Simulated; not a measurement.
# Layer-resolved density of states of arsenene bilayer

The density of states of arsenene bilayer, projected onto the atoms of each layer (PBE-D3(BJ), 18 × 18 k-points in the plane). Symbols along the top name the layers, the dashed line is the valence edge. The brightest or darkest 1 % of values share one colour.

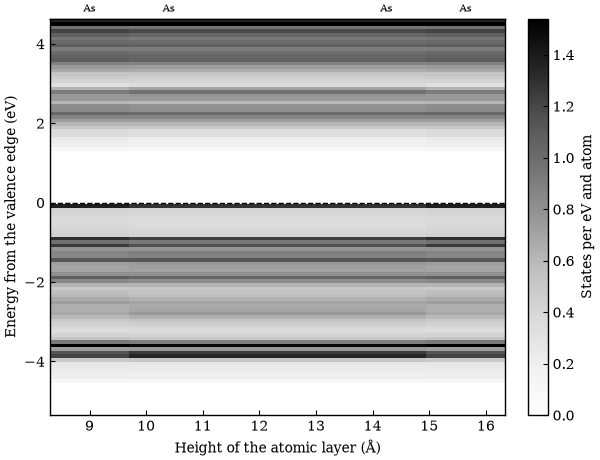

On this mesh of k-points the gap is 1.27 eV, and no layer has states in it. Only some of the empty bands were computed, so the map stops below the last of them and may lack states near its top. The sheet is a model: the run doesn't tell whether it can be made.

The run (SCF, bands and DOS, PBE-D3(BJ), As, 4 atoms, k-mesh 18×18×1, cutoff 420 eV) took 31 s on 4 threads of Arm Neoverse V1, shared host.
